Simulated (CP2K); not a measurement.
# PBE0/TZV2P-MOLOPT-PBE0-GTH (core potential) run of CF2 (SMILES F[C]F)

Aim: the energy change on altering one bond length of CF2 at PBE0/TZV2P-MOLOPT-PBE0-GTH (core potential), from 2 runs. 

The calculation is run with CP2K 2026.2.

1 further run of the same task is left out (set aside as unsound or not needed).

## (1) The structure to begin with

The species is CF2 (3 atoms), meant as a singlet with charge 0. SMILES: `F[C]F`. The coordinates come from a PBE0-D4/def2-TZVP relaxation.

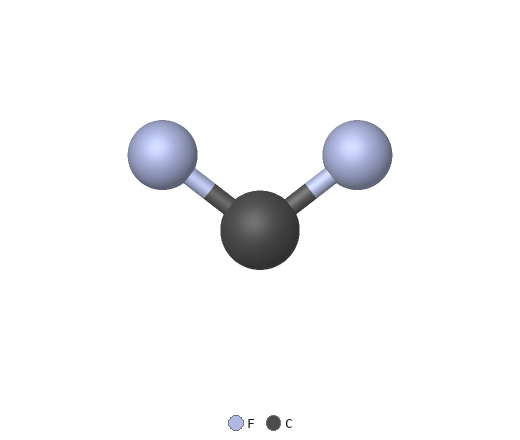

Viewed from a chosen angle; fluorine light blue, carbon dark grey.

## (2) A single-point energy at PBE0/TZV2P-MOLOPT-PBE0-GTH (core potential)

The input, mol.inp:

```
&GLOBAL
 PROJECT_NAME mol
 RUN_TYPE ENERGY
 PRINT_LEVEL MEDIUM
&END GLOBAL
&FORCE_EVAL
 METHOD QS
 &DFT
  BASIS_SET_FILE_NAME BASIS_MOLOPT_UZH
  BASIS_SET_FILE_NAME BASIS_ADMM_UZH
  POTENTIAL_FILE_NAME POTENTIAL_UZH
  CHARGE 0
  MULTIPLICITY 1
  # Quickstep
  &QS
   METHOD GPW
   EPS_DEFAULT 1.0E-10
  &END QS
  &MGRID
   CUTOFF 400
   REL_CUTOFF 50
   NGRIDS 4
  &END MGRID
  &POISSON
   PERIODIC NONE
   POISSON_SOLVER MULTIPOLE
  &END POISSON
  # self-consistent field
  &SCF
   SCF_GUESS ATOMIC
   EPS_SCF 1.0E-06
   MAX_SCF 150
   ADDED_MOS 3
   &DIAGONALIZATION
    ALGORITHM STANDARD
   &END DIAGONALIZATION
   &MIXING
    METHOD DIRECT_P_MIXING
    ALPHA 0.4
   &END MIXING
  &END SCF
  # functional
  &XC
   &XC_FUNCTIONAL
    &PBE
     SCALE_X 0.75
     SCALE_C 1.0
    &END PBE
   &END XC_FUNCTIONAL
   &HF
    FRACTION 0.25
    &SCREENING
     EPS_SCHWARZ 1.0E-09
     SCREEN_ON_INITIAL_P F
    &END SCREENING
    &INTERACTION_POTENTIAL
     POTENTIAL_TYPE COULOMB
    &END INTERACTION_POTENTIAL
    &MEMORY
     MAX_MEMORY 1050
    &END MEMORY
   &END HF
  &END XC
  &AUXILIARY_DENSITY_MATRIX_METHOD
   ADMM_TYPE ADMMS
   EXCH_CORRECTION_FUNC PBEX
  &END AUXILIARY_DENSITY_MATRIX_METHOD
  &PRINT
   &MOMENTS
    PERIODIC F
    REFERENCE COM
    MAX_MOMENT 1
   &END MOMENTS
   &MO ON
    ENERGIES T
    OCCUPATION_NUMBERS T
    NDIGITS 6
    &EACH
     QS_SCF 0
    &END EACH
    ADD_LAST NUMERIC
   &END MO
   &HIRSHFELD OFF
   &END HIRSHFELD
  &END PRINT
 &END DFT
 # atoms, cell and kinds
 &SUBSYS
  &CELL
   ABC [angstrom] 8.1 8.6 7.7
   PERIODIC NONE
  &END CELL
  &COORD
   F      4.524460     5.112150     4.219175
   C      4.590490     3.822220     4.112725
   F      3.509510     3.487850     3.480825
  &END COORD
  &KIND F
   BASIS_SET ORB TZV2P-MOLOPT-PBE0-GTH-q7
   BASIS_SET AUX_FIT admm-tzp-q7
   POTENTIAL GTH-PBE0-q7
  &END KIND
  &KIND C
   BASIS_SET ORB TZV2P-MOLOPT-PBE0-GTH-q4
   BASIS_SET AUX_FIT admm-tzp-q4
   POTENTIAL GTH-PBE0-q4
  &END KIND
 &END SUBSYS
&END FORCE_EVAL
```

The run is started by

```bash
$ OMP_NUM_THREADS=1 cp2k.psmp -i mol.inp > mol.out 2>&1
```

The program printed:

```text
CP2K| version string:                                       CP2K version 2026.2
[...]
 GLOBAL| Method name                                                        CP2K
[...]
 GLOBAL| Run type                                                         ENERGY
[...]
 DFT| Spin restricted Kohn-Sham (RKS) calculation                            RKS
 DFT| Multiplicity                                                             1
[...]
 DFT| Charge                                                                   0
[...]
 FUNCTIONAL| PBE:
 QS| Method:                                                                 GPW
[...]
 QS| Density cutoff [a.u.]:                                                200.0
[...]
 QS| Relative density cutoff [a.u.]:                                        25.0
[...]
                             - Atoms:                                          3
[...]
                             - Spherical basis functions:                     87
[...]
 Number of electrons:                                                         18
[...]
     1 P_Mix/Diag. 0.40E+00    1.3     2.23874387       -51.1772556446 -5.12E+01
[...]
    17 DIIS/Diag.  0.61E-06    1.0     0.00000044       -53.9825308103 -8.18E-11
  *** SCF run converged in    17 steps ***
[...]
  Overlap energy of the core charge distribution:               0.00000002131475
  Self energy of the core charge distribution:               -144.45869728535354
  Core Hamiltonian energy:                                     40.16183686465993
  Hartree energy:                                              61.17773830223022
  Exchange-correlation energy:                                 -8.33733340390540
  Hartree-Fock Exchange energy:                                -2.52607530922137
  Total energy:                                               -53.98253081027541
[...]
                     Mulliken Population Analysis
 #  Atom  Element  Kind  Atomic population                           Net charge
       1     F        1          7.125336                             -0.125336
       2     C        2          3.749556                              0.250444
       3     F        1          7.125108                             -0.125108
 # Total charge                             18.000000                 -0.000000
[...]
  Dipole moment [Debye]
    X= -0.5150654E+00 Y=  0.4266746E+00 Z= -0.2368818E+00  Total=      0.7095467
 ENERGY| Total FORCE_EVAL ( QS ) energy [hartree]            -53.982530810275414
[...]
```

Run time: 18 s. Hardware: 1 thread of Arm Neoverse V2, shared host; peak memory 0.57 GiB.

## (3) The distorted shape

The input, molecule.inp:

```
&force_eval
 method QS
 &dft
  basis_set_file_name BASIS_MOLOPT_UZH
  basis_set_file_name BASIS_ADMM_UZH
  potential_file_name POTENTIAL_UZH
  &qs
   method GPW
   eps_default 1.0E-10
  &end qs
  &mgrid
   cutoff 400
   rel_cutoff 50
   ngrids 4
  &end mgrid
  &poisson
   periodic NONE
   poisson_solver MULTIPOLE
  &end poisson
  &scf
   scf_guess ATOMIC
   eps_scf 1.0E-06
   max_scf 100
   added_mos 3
   &diagonalization
    algorithm STANDARD
   &end diagonalization
   &mixing
    method DIRECT_P_MIXING
    alpha 0.4
   &end mixing
  &end scf
  &xc
   &xc_functional
    &pbe
     scale_x 0.75
     scale_c 1.0
    &end pbe
   &end xc_functional
   &hf
    fraction 0.25
    &screening
     eps_schwarz 1.0E-09
    &end screening
    &memory
     max_memory 1050
    &end memory
   &end hf
  &end xc
  &auxiliary_density_matrix_method
   admm_type ADMMS
   exch_correction_func PBEX
  &end auxiliary_density_matrix_method
  &print
   &moments
    periodic F
    reference COM
    max_moment 1
   &end moments
   &mo ON
    energies T
    occupation_numbers T
    ndigits 6
    &each
     qs_scf 0
    &end each
    add_last NUMERIC
   &end mo
   &hirshfeld OFF
   &end hirshfeld
  &end print
 &end dft
 &subsys
  &cell
   abc 8.6 8.8 8.1
   periodic NONE
  &end cell
  &coord
   F      0.856799     1.138595     0.597549
   C      0.922829    -0.151335     0.491099
   F     -0.698640    -0.652890    -0.456750
  &end coord
  &topology
   &center_coordinates
   &end center_coordinates
  &end topology
  &kind F
   basis_set ORB TZV2P-MOLOPT-PBE0-GTH-q7
   basis_set AUX_FIT admm-tzp-q7
   potential GTH-PBE0-q7
  &end kind
  &kind C
   basis_set ORB TZV2P-MOLOPT-PBE0-GTH-q4
   basis_set AUX_FIT admm-tzp-q4
   potential GTH-PBE0-q4
  &end kind
 &end subsys
&end force_eval

&global
 project molecule
 run_type ENERGY
 print_level MEDIUM
&end global
```

The run is started by

```bash
$ OMP_NUM_THREADS=1 cp2k.psmp molecule.inp > molecule.out
```

The program printed:

```text
CP2K| version string:                                       CP2K version 2026.2
[...]
 GLOBAL| Method name                                                        CP2K
[...]
 GLOBAL| Run type                                                         ENERGY
[...]
 DFT| Spin restricted Kohn-Sham (RKS) calculation                            RKS
 DFT| Multiplicity                                                             1
[...]
 DFT| Charge                                                                   0
[...]
 FUNCTIONAL| PBE:
 QS| Method:                                                                 GPW
[...]
 QS| Density cutoff [a.u.]:                                                200.0
[...]
 QS| Relative density cutoff [a.u.]:                                        25.0
[...]
                             - Atoms:                                          3
[...]
                             - Spherical basis functions:                     87
[...]
 Number of electrons:                                                         18
[...]
     1 P_Mix/Diag. 0.40E+00    1.4     1.28313001       -52.2757780771 -5.23E+01
[...]
    20 DIIS/Diag.  0.11E-06    1.1     0.00000012       -53.8916344095 -3.41E-13
  *** SCF run converged in    20 steps ***
[...]
  Overlap energy of the core charge distribution:               0.00000001065786
  Self energy of the core charge distribution:               -144.45869728535354
  Core Hamiltonian energy:                                     39.44341339260227
  Hartree energy:                                              61.76611098034505
  Exchange-correlation energy:                                 -8.18151542612735
  Hartree-Fock Exchange energy:                                -2.46094608160644
  Total energy:                                               -53.89163440948216
[...]
                     Mulliken Population Analysis
 #  Atom  Element  Kind  Atomic population                           Net charge
       1     F        1          6.970185                              0.029815
       2     C        2          3.589953                              0.410047
       3     F        1          7.439863                             -0.439863
 # Total charge                             18.000000                  0.000000
[...]
  Dipole moment [Debye]
    X=  0.2638633E+01 Y=  0.1878619E+01 Z=  0.1662818E+01  Total=      3.6409554
 ENERGY| Total FORCE_EVAL ( QS ) energy [hartree]            -53.891634409482158
[...]
```

Wall time 23 s (1 thread of Arm Neoverse V2, shared host); peak memory 0.62 GiB.

## (4) Results

At PBE0/TZV2P-MOLOPT-PBE0-GTH (core potential):

| quantity | value |
| --- | --- |
| first shape: total energy | -53.98253 Eh |
| first shape: dipole moment | 0.71 D |
| first shape: HOMO energy | -8.74 eV |
| first shape: LUMO energy | -2.17 eV |
| first shape: HOMO–LUMO gap | 6.57 eV |
| distorted shape: total energy | -53.89163 Eh |
| distorted shape: dipole moment | 3.64 D |
| distorted shape: HOMO energy | -9.76 eV |
| distorted shape: LUMO energy | -4.46 eV |
| distorted shape: HOMO–LUMO gap | 5.29 eV |
| energy change with the C2–F3 bond stretched from 1.296 to 1.944 Å | 2.473 eV |

In words: With the C2–F3 bond stretched from 1.296 to 1.944 Å the energy rises by 2.47 eV (239 kJ/mol).
